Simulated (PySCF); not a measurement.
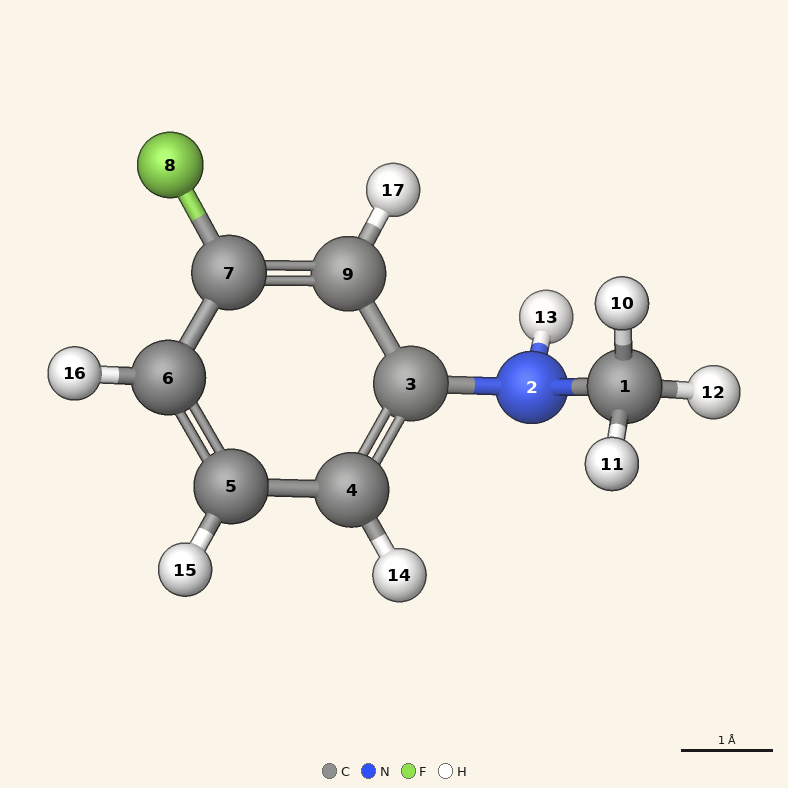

The atoms are numbered. Geometry: an image of a reaction path computed with GFN2-xTB, not a minimum.

Which atoms are bonded, and how long are the bonds? Leave out bonds to hydrogen.

| bond | length (Å) | order |
| --- | --- | --- |
| C1–N2 | 1.454 | single |
| N2–C3 | 1.411 | single |
| C3–C4 | 1.393 | aromatic |
| C3–C9 | 1.392 | aromatic |
| C4–C5 | 1.383 | aromatic |
| C5–C6 | 1.385 | aromatic |
| C6–C7 | 1.382 | aromatic |
| C7–F8 | 1.352 | single |
| C7–C9 | 1.380 | aromatic |

Cost: the PBE0/pcSseg-1 NMR shielding run behind this (17 atoms in its input) took 25 s of wall time on one thread of Arm Neoverse V1, with a peak memory of 0.87 GiB. The host was shared with other jobs.
